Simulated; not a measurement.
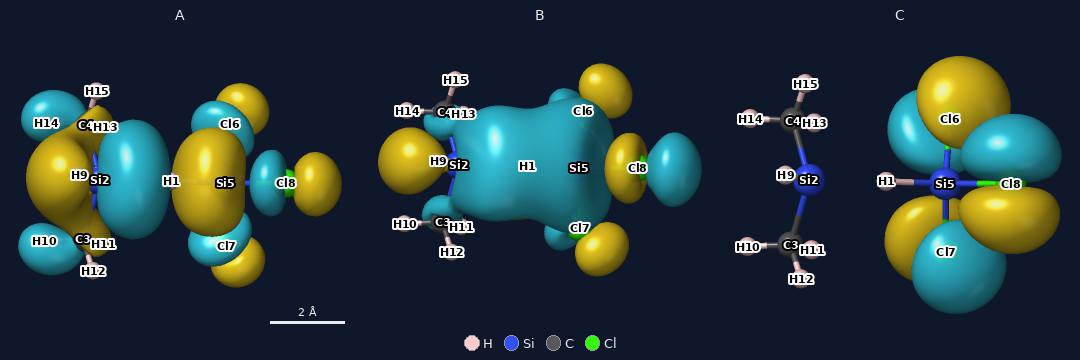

Cl$_{3}$HSi···C$_{2}$H$_{7}$Si (doublet). Three frontier orbitals at ±0.06 Å⁻³ᐟ² (yellow and cyan are the two phases), in no order.

A transition-state structure; geometry: PBE0-D4/def2-TZVP.

Computed with UKS PBE0-D4/def2-TZVPP.

```yaml
atoms:
  - { symbol: H, position_ang: [0.9560, 0.0440, 0.8830] }
  - { symbol: Si, position_ang: [-0.2492, -1.1185, -0.0699] }
  - { symbol: C, position_ang: [0.1928, -0.8066, -1.8600] }
  - { symbol: C, position_ang: [-1.9257, -0.4331, 0.3964] }
  - { symbol: Si, position_ang: [1.6138, 1.4889, 1.3053] }
  - { symbol: Cl, position_ang: [0.0913, 2.6383, 2.0585] }
  - { symbol: Cl, position_ang: [2.2679, 2.3646, -0.4299] }
  - { symbol: Cl, position_ang: [3.1557, 1.4757, 2.6546] }
  - { symbol: H, position_ang: [-0.1284, -2.5633, 0.2835] }
  - { symbol: H, position_ang: [-0.5342, -1.2794, -2.5276] }
  - { symbol: H, position_ang: [0.2030, 0.2650, -2.0734] }
  - { symbol: H, position_ang: [1.1807, -1.2074, -2.0961] }
  - { symbol: H, position_ang: [-1.9615, 0.6464, 0.2300] }
  - { symbol: H, position_ang: [-2.7156, -0.8956, -0.2039] }
  - { symbol: H, position_ang: [-2.1467, -0.6192, 1.4494] }
```

> Order the three orbitals by energy and name them. All are α orbitals.

C is the HOMO−1 (α) (−9.14 eV). It lies mainly on Cl6 (about 30 %), Cl7 (about 30 %) and Cl8 (about 30 %); largely a combination of lone pairs on Cl6, Cl7 and Cl8. A is the HOMO (α) (−5.08 eV). It lies mainly on Si2 (about 40 %), Si5 (about 20 %), H1 (about 10 %) and Cl8 (about 5 %). B is the LUMO (α) (−0.22 eV). It lies mainly on Si5 (about 35 %), Si2 (about 20 %), Cl8 (about 15 %), H1 (about 10 %), Cl7 (about 5 %) and Cl6 (about 5 %).

> What is the gap between the highest occupied and lowest empty α orbitals?

4.86 eV between the orbital energies.

Timing: the PBE0-D4/def2-TZVPP run behind this (15 atoms in its input) took 6 s (wall time) on one NVIDIA H100 GPU, with 4 threads of AMD EPYC 7R13. Launch command: `dft run in.yaml --threads 4 --pin off --events-out ev --progress --plain --max-ram 66560MiB --backend cuda --devices 0, --max-vram 37GiB`. The host and GPU were shared, so the time is rough. The program was a development build.
